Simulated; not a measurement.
# CoO: energy against volume

The task, for CoO: follow energy and moments against volume.

Computed with an electronic-structure code (DFT PBE+U, scalar-relativistic, plane waves, PAW, unless a step's input says otherwise).

**1. The system as given**

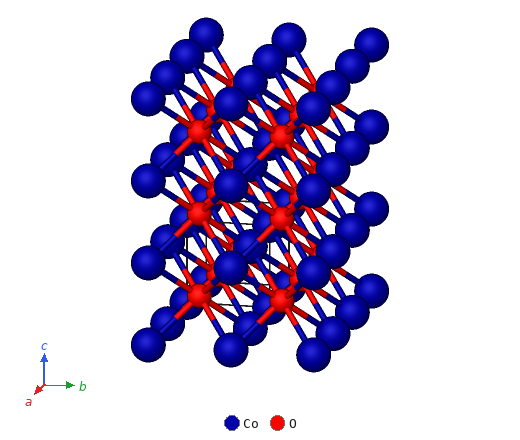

Start, viewed slightly off an axis; cobalt blue, oxygen red. 3×2×3 cells are drawn. Atoms on the faces are drawn again on the opposite ones.

Structure file:

```
CELL_PARAMETERS angstrom
2.66125 0.00000 0.00000
0.00000 2.66125 0.00000
0.00000 0.00000 2.66125
ATOMIC_POSITIONS crystal
Co 0.00000 0.00000 0.00000
O 0.50000 0.50000 0.50000
```

It is the result of an earlier relaxation at this level (volume 9.42 Å³/atom; gap on the mesh: 0.87 eV, site moments up to 2.6 μB).

This is a hypothetical structure, made by putting the elements on a prototype's sites.

**2. V/V0 = 0.8, start: ferromagnetic**

Input file input.yaml:

```yaml
crystal:
  lattice:
    - [2.4704868704, 0.0, 0.0]
    - [0.0, 2.4704868704, 0.0]
    - [0.0, 0.0, 2.4704868704]
  atoms:
    - { symbol: Co, position: [0.0, 0.0, 0.0], spin: 3.0 }
    - { symbol: O, position: [0.5, 0.5, 0.5] }
basis:
  ecutwfc: 420
kpoints:
  mp_grid: { grid: [10, 10, 10] }
hamiltonian:
  xc: pbe
  hubbard: { sites: [{ species: Co, l: d, u_eff: 3.32 }] }
scf:
  occupations: { method: gaussian, width: 0.02 }
output:
  forces: true
  stress: true
  eigenvalues: true
  populations: true
magnetization:
  spin_polarized: true
```

Run with:

```console
$ dft run input.yaml --threads 1 --pin off --max-ram 2560MiB --backend cpu --events-out ev --progress --plain --runs-dir out
```

Log:

```text
Warning: RAYON_NUM_THREADS=1 ignored (pool sized by the plan → 1); use --threads N
Co: projections on atomic orbitals take those of the free atom [Ne] 3s2 3p6 3d7 4s2, of charge +0.00 (hamiltonian.pseudopotentials.projection_atoms); the dataset's partial waves leave at most 1.4e-6 of an orbital's norm unspanned inside its sphere
O: projections on atomic orbitals take those of the free atom [He] 2s2 2p4, of charge +0.00 (hamiltonian.pseudopotentials.projection_atoms); the dataset's partial waves leave at most 1.9e-8 of an orbital's norm unspanned inside its sphere
Engine: dft, x86_64-unknown-linux-gnu
Pseudopotentials: kind: paw
Pseudopotential: Co, paw, valence charge 17, recommended cutoff 420 eV (normal), Co.paw
Pseudopotential: O, paw, valence charge 6, recommended cutoff 420 eV (normal), O.paw
Functional definition: PBE
  parameter kappa = 0.804
  parameter beta = 0.06672455060314922
  exchange = pbe_x(kappa = kappa, mu = beta*pi^2/3)
  correlation = pbe_c(beta = beta)
Crystal: 2 atoms, lattice volume = 15.078 Å³
Basis set: ecut = 420 eV, 305 PW (Γ), exchange–correlation on 36×36×36 points (8 copies of the dense FFT grid, shifted against one another)
Bands: 17, of which v1, the nominal top of the filled ones, is band 12 counted from 1 (11 counted from 0)
Symmetry: 48 space group operations
Space group: Pm-3m (ITA 221), of the structure as read, at distance tolerance 2.5e-5 Å
Magnetic group: BNS 221.92 (UNI 1594), of the structure as read, at distance tolerance 2.5e-5 Å
k-points: 56 of 1000
Non-local potential: Co, projectors of the file, l = 0: 3, l = 1: 2, l = 2: 3, l = 3: 1
Non-local potential: O, projectors of the file, l = 0: 2, l = 1: 2, l = 2: 1
PAW form: soft (Blöchl's): semilocal exchange-correlation on the pseudo side does not see the compensation charge
PAW one-centre angular grid: Co, 590 points (default); XC on 64 Gauss nodes
PAW one-centre angular grid: O, 110 points (default); XC on 64 Gauss nodes
Initial density: superposition of atomic densities (chi_scale 0.1, normalization cell, long waves kept (reshape's long-wave potential 0.00 eV rms))
Starting moments: Σ|m| = 3 μB on 1 of 2 sites
Initial wavefunctions: pseudopotential atomic-orbital guess
Functional: x = pbe(κ = 0.804, μ = 0.2195149727645171), c = pbe(β = 0.06672455060314922)
SCF iter   1: F=—  HF=-5691.019303 eV  |F-HF|=—  |Δ(HF+E_count)|=         —  Δρ=4.23e-1 (↑1.35e-1 ↓4.23e-1)  dr2=3.18e1  dr2_m=4.77e0  M=1.189 μB ∫|m|=1.205 μB  β_m=0.30  ethr=3.10e-3  ⟨swp⟩=4.9  Hψ=8297  notcnv=0
preconditioner: auto → none  [metal: Δε(μ)=0.019 eV  Ē_g=16.902 eV  σ=0.020 eV  W_gap=0.49  n_scr=6 (ndim 8)  ℏωp=37.0 eV  f_vac=0.000  D(μ)=1.56/eV (n_scr^D=18)  sad-step TF]
SCF iter   2: F=—  HF=-5689.032529 eV  |F-HF|=—  |Δ(HF+E_count)|=    1.99e0  Δρ=1.29e-1 (↑8.33e-2 ↓1.29e-1)  dr2=1.77e0  dr2_m=7.42e-1  M=3.000 μB ∫|m|=3.000 μB  β_m=1.00  ethr=3.10e-3  ⟨swp⟩=3.0  Hψ=5056  notcnv=0  defer=114
SCF iter   3: F=—  HF=-5688.756562 eV  |F-HF|=—  |Δ(HF+E_count)|=   2.76e-1  Δρ=4.70e-2 (↑4.70e-2 ↓3.58e-2)  dr2=3.79e-1  dr2_m=1.98e-2  M=3.000 μB ∫|m|=3.008 μB  β_m=0.30  ethr=3.10e-3  ⟨swp⟩=2.7  Hψ=4164  notcnv=0  defer=112
SCF iter   4: F=—  HF=-5688.970817 eV  |F-HF|=—  |Δ(HF+E_count)|=   2.14e-1  Δρ=2.60e-2 (↑1.03e-2 ↓2.60e-2)  dr2=2.92e-2  dr2_m=3.36e-2  M=3.000 μB ∫|m|=3.011 μB  β_m=0.30  ethr=1.65e-3  ⟨swp⟩=2.3  Hψ=3867  notcnv=0  defer=108
Mixer restart at iter 4: flushing history
spin-set hold released at iteration 4 (site moments contracting): the magnetisation degrees of freedom join the quasi-Newton model from the next iteration; the mixer history was flushed
SCF iter   5: F=—  HF=-5689.156238 eV  |F-HF|=—  |Δ(HF+E_count)|=   1.85e-1  Δρ=2.67e-2 (↑1.26e-2 ↓2.67e-2)  dr2=4.24e-2  dr2_m=2.46e-2  M=3.000 μB ∫|m|=3.015 μB  β_m=0.30  ethr=1.27e-4  ⟨swp⟩=3.3  Hψ=3583  notcnv=0  defer=108
SCF iter   6: F=—  HF=-5689.347206 eV  |F-HF|=—  |Δ(HF+E_count)|=   1.91e-1  Δρ=3.37e-2 (↑6.59e-3 ↓3.37e-2)  dr2=2.54e-2  dr2_m=3.89e-2  M=3.000 μB ∫|m|=3.016 μB  β_m=0.65  ethr=1.27e-4  ⟨swp⟩=2.4  Hψ=3100  notcnv=0  defer=108
SCF iter   7: F=—  HF=-5689.604080 eV  |F-HF|=—  |Δ(HF+E_count)|=   2.57e-1  Δρ=3.50e-2 (↑9.14e-3 ↓3.50e-2)  dr2=7.49e-2  dr2_m=3.72e-2  M=3.000 μB ∫|m|=3.018 μB  β_m=0.79  ethr=1.11e-4  ⟨swp⟩=2.7  Hψ=3640  notcnv=0  defer=100
SCF iter   8: F=—  HF=-5689.955278 eV  |F-HF|=—  |Δ(HF+E_count)|=   3.51e-1  Δρ=1.64e-2 (↑1.92e-3 ↓1.64e-2)  dr2=2.20e-2  dr2_m=8.65e-3  M=3.000 μB ∫|m|=3.012 μB  β_m=0.69  ethr=1.11e-4  ⟨swp⟩=3.4  Hψ=4065  notcnv=0  defer=100
SCF iter   9: F=—  HF=-5689.989089 eV  |F-HF|=—  |Δ(HF+E_count)|=   3.38e-2  Δρ=9.18e-3 (↑1.70e-3 ↓9.18e-3)  dr2=9.02e-3  dr2_m=3.62e-3  M=3.000 μB ∫|m|=3.011 μB  β_m=0.85  ethr=9.58e-5  ⟨swp⟩=2.0  Hψ=3180  notcnv=0  defer=102
SCF iter  10: F=—  HF=-5689.989334 eV  |F-HF|=—  |Δ(HF+E_count)|=   2.45e-4  Δρ=4.89e-3 (↑1.74e-3 ↓4.89e-3)  dr2=3.09e-3  dr2_m=5.53e-4  M=3.000 μB ∫|m|=3.011 μB  β_m=0.82  ethr=3.92e-5  ⟨swp⟩=2.4  Hψ=2867  notcnv=0  defer=102
SCF iter  11: F=—  HF=-5689.988428 eV  |F-HF|=—  |Δ(HF+E_count)|=   9.06e-4  Δρ=1.62e-3 (↑8.98e-5 ↓1.62e-3)  dr2=9.29e-5  dr2_m=8.94e-5  M=3.000 μB ∫|m|=3.011 μB  β_m=0.91  ethr=1.34e-5  ⟨swp⟩=2.3  Hψ=3305  notcnv=0  defer=102
SCF iter  12: F=—  HF=-5689.988970 eV  |F-HF|=—  |Δ(HF+E_count)|=   5.41e-4  Δρ=4.98e-4 (↑5.66e-5 ↓4.98e-4)  dr2=7.94e-6  dr2_m=8.19e-6  M=3.000 μB ∫|m|=3.011 μB  β_m=0.96  ethr=4.04e-7  ⟨swp⟩=1.8  Hψ=2472  notcnv=0  defer=102
SCF iter  13: F=—  HF=-5689.989032 eV  |F-HF|=—  |Δ(HF+E_count)|=   6.25e-5  Δρ=3.59e-5 (↑7.56e-6 ↓3.59e-5)  dr2=3.84e-8  dr2_m=4.70e-8  M=3.000 μB ∫|m|=3.011 μB  β_m=0.98  ethr=4.35e-10  ⟨swp⟩=5.7  Hψ=9554  notcnv=0
SCF iter  14: F=-5689.989033 eV  HF=-5689.989033 eV  |F-HF|=1.67e-10  |Δ(HF+E_count)|=   2.80e-7  Δρ=1.51e-6 (↑1.38e-6 ↓1.51e-6)  dr2=1.94e-10  dr2_m=1.49e-10  M=3.000 μB ∫|m|=3.011 μB  ethr=1.67e-10  ⟨swp⟩=3.6  Hψ=5714  notcnv=0
SCF 1 converged in 14 iterations: F = -5689.989033 eV  dr2 = 1.94e-10
SCF converged after 14 iterations
Magnetization: 3.0000 μB (13.0000 up, 10.0000 down)
Absolute magnetization: 3.0088 μB (∫|ρ↑−ρ↓|, with the PAW one-centre terms)
Spin contamination: 0.0030 ħ² per cell (⟨S²⟩ above its minimum at these occupations)
Per-site moments (μB) at R_I (Å): [(2.5332338878045464, 0.8825455606614546), (0.3478907428534398, 0.8825455606614546)]
Free energy (F): -5689.989033 eV
Harris-Foulkes:  -5689.989033 eV  (|F-HF|=1.67e-10)
Internal energy: -5689.989033 eV  (E = F + TS)
E sigma→0 (E₀):  -5689.989033 eV
Fermi energy:    19.250829 eV
--- Per-component energies (eV) ---
  E_band       = -208.898285
  E_kinetic    = 626.364389
  E_local      = -3006.408695  (includes V_loc(G=0)·N_el)
  E_nonlocal   = 516.502552
  E_hartree    = 1247.227199
  E_xc         = -231.572290
  E_vxc        = -297.861372  (∫ρ·V_xc dr)
  E_hubbard    = 0.719875  (on-site DFT+U / exact-exchange correction)
  E_vhub       = -10.783587  (the Hubbard potential's part of the band-sum identity)
  E_paw        = -1678.684259  (= ΣΔE_a)
  E_vpaw       = -531.169393  (= ΣTr[D̂ρ^β])
  E_aug_tail   = 0.002551  (compensation charges beyond the density's cutoff)
  E_ewald      = -3164.140354
  E_smearing   = -0.000000  (= −TS)
  E_closure    = -0.000000  (closes the sum)
  Σ components = -5689.989033   (vs F -5689.989033, Δ=0.00e0)
--- Forces (eV/Å), atoms counted from 1 ---
  atom   1  Co    -0.00000000    -0.00000000     0.00000000
  atom   2  O      0.00000000     0.00000000     0.00000000
  max |Σ_I F_I| component: 1.84e-30 eV/Å
--- Stress (GPa, compression-positive) ---
       66.036097       0.000000       0.000000
       -0.000000      66.036097       0.000000
        0.000000       0.000000      66.036097
  P = ⅓ Tr σ = 66.0361 GPa (660.361 kbar)
--- Band table (eV; the first three rows and the last of 112) ---
  k-point 0 ↑: bands = ["-78.4094", "-41.6075", "-41.6075", "-41.6075", "-2.7130", "12.4746", "12.4746", "14.3455", "14.3455", "14.3455", "16.0461", "16.0461", "16.0461", "21.1093", "35.5460", "35.5460", "41.4961"]
  k-point 1 ↑: bands = ["-78.4073", "-41.6257", "-41.6059", "-41.6059", "-2.5723", "12.3492", "12.5180", "13.9820", "13.9820", "14.3551", "15.5421", "16.4532", "16.4532", "21.7757", "35.1526", "35.5579", "41.2217"]
  k-point 2 ↑: bands = ["-78.4025", "-41.6732", "-41.6018", "-41.6018", "-2.1786", "11.5779", "12.6333", "13.3574", "13.3574", "14.3803", "15.1640", "17.1976", "17.1976", "23.0651", "33.9141", "35.5921", "40.3981"]
  k-point 55 ↓: bands = ["-75.1599", "-38.6455", "-38.6455", "-38.6455", "2.0730", "11.9052", "11.9052", "11.9052", "17.9101", "17.9101", "22.6381", "22.6381", "22.6381", "26.6276", "26.6276", "26.6276", "38.1166"]
Occupation matrices written to <dir>
--- Löwdin populations: 2 sites ---
  site symbol       q [e]    m [muB]
     0     Co     15.8700     2.5700
     1      O      6.9993     0.4269
  spilling = 0.005681 (of n_electrons = 23.000000)
```

It took 2 s on 1 thread of AMD EPYC 9R45 (Zen 5), shared host; peak memory 0.37 GiB.

Read-out: -2844.9945 eV/atom at zero smearing, pressure 66.04 GPa and a gap of 1.30 eV on the mesh. Site moments in spheres: Co +2.53, O +0.35 μB; cell moment 3.00 μB.

**3. V/V0 = 0.86, start: ferromagnetic**

input.yaml, as its differences from that of step 2:

```diff
@@ -2,5 +2,5 @@
   lattice:
-    - [2.4704868704, 0.0, 0.0]
-    - [0.0, 2.4704868704, 0.0]
-    - [0.0, 0.0, 2.4704868704]
+    - [2.5307662739, 0.0, 0.0]
+    - [0.0, 2.5307662739, 0.0]
+    - [0.0, 0.0, 2.5307662739]
   atoms:
```

Run with:

```console
$ dft run input.yaml --threads 1 --pin off --max-ram 2560MiB --backend cpu --events-out ev --progress --plain --runs-dir out
```

Log:

```text
Warning: RAYON_NUM_THREADS=1 ignored (pool sized by the plan → 1); use --threads N
Co: projections on atomic orbitals take those of the free atom [Ne] 3s2 3p6 3d7 4s2, of charge +0.00 (hamiltonian.pseudopotentials.projection_atoms); the dataset's partial waves leave at most 1.4e-6 of an orbital's norm unspanned inside its sphere
O: projections on atomic orbitals take those of the free atom [He] 2s2 2p4, of charge +0.00 (hamiltonian.pseudopotentials.projection_atoms); the dataset's partial waves leave at most 1.9e-8 of an orbital's norm unspanned inside its sphere
[... 9 set-up lines as earlier in the session ...]
Crystal: 2 atoms, lattice volume = 16.209 Å³
Basis set: ecut = 420 eV, 305 PW (Γ), exchange–correlation on 36×36×36 points (8 copies of the dense FFT grid, shifted against one another)
Bands: 17, of which v1, the nominal top of the filled ones, is band 12 counted from 1 (11 counted from 0)
[... 2 set-up lines as earlier in the session ...]
Magnetic group: BNS 221.92 (UNI 1594), of the structure as read, at distance tolerance 2.5e-5 Å
k-points: 56 of 1000
[... 6 set-up lines as earlier in the session ...]
Starting moments: Σ|m| = 3 μB on 1 of 2 sites
[... 2 set-up lines as earlier in the session ...]
SCF iter   1: F=—  HF=-5691.724647 eV  |F-HF|=—  |Δ(HF+E_count)|=         —  Δρ=4.60e-1 (↑1.51e-1 ↓4.60e-1)  dr2=4.16e1  dr2_m=6.11e0  M=0.958 μB ∫|m|=0.999 μB  β_m=0.30  ethr=3.10e-3  ⟨swp⟩=5.0  Hψ=8340  notcnv=0
preconditioner: auto → none  [metal: Δε(μ)=0.004 eV  Ē_g=16.174 eV  σ=0.020 eV  W_gap=0.11  n_scr=6 (ndim 8)  ℏωp=35.7 eV  f_vac=0.000  D(μ)=2.29/eV (n_scr^D=32)  sad-step TF]
SCF iter   2: F=—  HF=-5689.557702 eV  |F-HF|=—  |Δ(HF+E_count)|=    2.17e0  Δρ=1.55e-1 (↑8.83e-2 ↓1.55e-1)  dr2=3.17e0  dr2_m=8.95e-1  M=3.000 μB ∫|m|=3.000 μB  β_m=1.00  ethr=3.10e-3  ⟨swp⟩=3.0  Hψ=5069  notcnv=0  defer=116
SCF iter   3: F=—  HF=-5689.037421 eV  |F-HF|=—  |Δ(HF+E_count)|=   5.20e-1  Δρ=5.62e-2 (↑5.62e-2 ↓4.54e-2)  dr2=7.42e-1  dr2_m=2.21e-2  M=3.000 μB ∫|m|=3.009 μB  β_m=0.30  ethr=3.10e-3  ⟨swp⟩=2.8  Hψ=4580  notcnv=0  defer=102
SCF iter   4: F=—  HF=-5689.256422 eV  |F-HF|=—  |Δ(HF+E_count)|=   2.19e-1  Δρ=3.11e-2 (↑1.38e-2 ↓3.11e-2)  dr2=3.04e-2  dr2_m=5.34e-2  M=3.000 μB ∫|m|=3.012 μB  β_m=0.30  ethr=3.10e-3  ⟨swp⟩=2.2  Hψ=4010  notcnv=0  defer=102
Mixer restart at iter 4: flushing history
spin-set hold released at iteration 4 (site moments contracting): the magnetisation degrees of freedom join the quasi-Newton model from the next iteration; the mixer history was flushed
SCF iter   5: F=—  HF=-5689.536136 eV  |F-HF|=—  |Δ(HF+E_count)|=   2.80e-1  Δρ=3.52e-2 (↑1.46e-2 ↓3.52e-2)  dr2=5.78e-2  dr2_m=4.81e-2  M=3.000 μB ∫|m|=3.016 μB  β_m=0.30  ethr=1.32e-4  ⟨swp⟩=2.9  Hψ=3508  notcnv=0  defer=103
SCF iter   6: F=—  HF=-5689.752924 eV  |F-HF|=—  |Δ(HF+E_count)|=   2.17e-1  Δρ=3.50e-2 (↑9.71e-3 ↓3.50e-2)  dr2=3.46e-2  dr2_m=4.66e-2  M=3.000 μB ∫|m|=3.016 μB  β_m=0.18  ethr=1.32e-4  ⟨swp⟩=2.0  Hψ=2785  notcnv=0  defer=103
SCF iter   7: F=—  HF=-5690.103068 eV  |F-HF|=—  |Δ(HF+E_count)|=   3.50e-1  Δρ=2.20e-2 (↑7.93e-3 ↓2.20e-2)  dr2=2.79e-2  dr2_m=1.62e-2  M=3.000 μB ∫|m|=3.014 μB  β_m=0.51  ethr=1.32e-4  ⟨swp⟩=2.3  Hψ=3273  notcnv=0  defer=98
SCF iter   8: F=—  HF=-5690.287949 eV  |F-HF|=—  |Δ(HF+E_count)|=   1.85e-1  Δρ=1.76e-2 (↑2.76e-3 ↓1.76e-2)  dr2=1.28e-2  dr2_m=1.22e-2  M=3.000 μB ∫|m|=3.010 μB  β_m=0.75  ethr=1.21e-4  ⟨swp⟩=2.9  Hψ=3974  notcnv=0  defer=98
SCF iter   9: F=—  HF=-5690.336372 eV  |F-HF|=—  |Δ(HF+E_count)|=   4.84e-2  Δρ=9.67e-3 (↑4.81e-4 ↓9.67e-3)  dr2=7.39e-3  dr2_m=3.25e-3  M=3.000 μB ∫|m|=3.010 μB  β_m=0.88  ethr=5.58e-5  ⟨swp⟩=2.0  Hψ=3272  notcnv=0  defer=98
SCF iter  10: F=—  HF=-5690.350012 eV  |F-HF|=—  |Δ(HF+E_count)|=   1.36e-2  Δρ=2.85e-3 (↑1.65e-3 ↓2.85e-3)  dr2=1.25e-3  dr2_m=1.68e-4  M=3.000 μB ∫|m|=3.011 μB  β_m=0.68  ethr=3.21e-5  ⟨swp⟩=2.0  Hψ=2427  notcnv=0  defer=98
SCF iter  11: F=—  HF=-5690.350166 eV  |F-HF|=—  |Δ(HF+E_count)|=   1.54e-4  Δρ=5.16e-4 (↑2.42e-4 ↓5.16e-4)  dr2=1.20e-5  dr2_m=9.82e-6  M=3.000 μB ∫|m|=3.011 μB  β_m=0.62  ethr=5.42e-6  ⟨swp⟩=2.3  Hψ=3288  notcnv=0  defer=98
SCF iter  12: F=—  HF=-5690.350237 eV  |F-HF|=—  |Δ(HF+E_count)|=   7.13e-5  Δρ=2.49e-4 (↑1.09e-4 ↓2.49e-4)  dr2=1.98e-6  dr2_m=2.35e-6  M=3.000 μB ∫|m|=3.011 μB  β_m=0.81  ethr=5.20e-8  ⟨swp⟩=2.0  Hψ=2337  notcnv=0  defer=98
SCF iter  13: F=—  HF=-5690.350256 eV  |F-HF|=—  |Δ(HF+E_count)|=   1.85e-5  Δρ=3.06e-5 (↑5.72e-6 ↓3.06e-5)  dr2=2.16e-8  dr2_m=4.06e-8  M=3.000 μB ∫|m|=3.011 μB  β_m=0.78  ethr=4.35e-10  ⟨swp⟩=5.2  Hψ=8428  notcnv=0
SCF iter  14: F=-5690.350256 eV  HF=-5690.350256 eV  |F-HF|=5.78e-10  |Δ(HF+E_count)|=   2.32e-7  Δρ=3.59e-6 (↑1.93e-6 ↓3.59e-6)  dr2=4.32e-10  dr2_m=8.37e-10  M=3.000 μB ∫|m|=3.011 μB  ethr=9.38e-11  ⟨swp⟩=3.1  Hψ=5060  notcnv=0
SCF 1 converged in 14 iterations: F = -5690.350256 eV  dr2 = 4.32e-10
SCF converged after 14 iterations
Magnetization: 3.0000 μB (13.0000 up, 10.0000 down)
Absolute magnetization: 3.0091 μB (∫|ρ↑−ρ↓|, with the PAW one-centre terms)
Spin contamination: 0.0032 ħ² per cell (⟨S²⟩ above its minimum at these occupations)
Per-site moments (μB) at R_I (Å): [(2.561114563457657, 0.9040795022482933), (0.32840877387099165, 0.9040795022482933)]
Free energy (F): -5690.350256 eV
Harris-Foulkes:  -5690.350256 eV  (|F-HF|=5.78e-10)
Internal energy: -5690.350256 eV  (E = F + TS)
E sigma→0 (E₀):  -5690.350256 eV
Fermi energy:    17.512029 eV
--- Per-component energies (eV) ---
  E_band       = -244.137527
  E_kinetic    = 622.513051
  E_local      = -3118.515243  (includes V_loc(G=0)·N_el)
  E_nonlocal   = 515.224326
  E_hartree    = 1286.750726
  E_xc         = -230.538947
  E_vxc        = -296.421348  (∫ρ·V_xc dr)
  E_hubbard    = 0.675946  (on-site DFT+U / exact-exchange correction)
  E_vhub       = -10.838114  (the Hubbard potential's part of the band-sum identity)
  E_paw        = -1677.687651  (= ΣΔE_a)
  E_vpaw       = -529.604030  (= ΣTr[D̂ρ^β])
  E_aug_tail   = 0.002380  (compensation charges beyond the density's cutoff)
  E_ewald      = -3088.774843
  E_smearing   = -0.000000  (= −TS)
  E_closure    = 0.000000  (closes the sum)
  Σ components = -5690.350256   (vs F -5690.350256, Δ=0.00e0)
--- Forces (eV/Å), atoms counted from 1 ---
  atom   1  Co    -0.00000000     0.00000000    -0.00000000
  atom   2  O      0.00000000    -0.00000000     0.00000000
  max |Σ_I F_I| component: 1.37e-29 eV/Å
--- Stress (GPa, compression-positive) ---
       37.954256      -0.000000       0.000000
       -0.000000      37.954256       0.000000
        0.000000       0.000000      37.954256
  P = ⅓ Tr σ = 37.9543 GPa (379.543 kbar)
--- Band table (eV; the first three rows and the last of 112) ---
  k-point 0 ↑: bands = ["-80.1046", "-43.3155", "-43.3155", "-43.3155", "-3.6352", "11.0628", "11.0628", "12.5831", "12.5831", "12.5831", "14.6215", "14.6215", "14.6215", "18.7384", "33.3440", "33.3440", "38.5533"]
  k-point 1 ↑: bands = ["-80.1035", "-43.3293", "-43.3143", "-43.3143", "-3.5094", "10.9695", "11.1003", "12.3083", "12.3083", "12.5913", "14.0548", "14.9364", "14.9364", "19.4344", "32.8404", "33.3793", "38.3232"]
  k-point 2 ↑: bands = ["-80.0999", "-43.3653", "-43.3113", "-43.3113", "-3.1585", "10.3128", "11.1999", "11.7882", "11.7882", "12.6130", "13.5673", "15.5704", "15.5704", "20.7274", "31.4487", "33.4839", "37.6388"]
  k-point 55 ↓: bands = ["-76.8604", "-40.3044", "-40.3044", "-40.3044", "0.6032", "10.8895", "10.8895", "10.8895", "16.0433", "16.0433", "20.7219", "20.7219", "20.7219", "24.6702", "24.6702", "24.6702", "34.9168"]
Occupation matrices written to <dir>
--- Löwdin populations: 2 sites ---
  site symbol       q [e]    m [muB]
     0     Co     15.8601     2.5992
     1      O      7.0063     0.3979
  spilling = 0.005807 (of n_electrons = 23.000000)
```

It took 2 s on 1 thread of AMD EPYC 9R45 (Zen 5), shared host; peak memory 0.37 GiB.

This run gives -2845.1751 eV/atom at zero smearing, pressure 37.95 GPa and a gap of 1.38 eV on the mesh. Site moments in spheres: Co +2.56, O +0.33 μB; cell moment 3.00 μB.

(Part 1 of 3 ends here.)
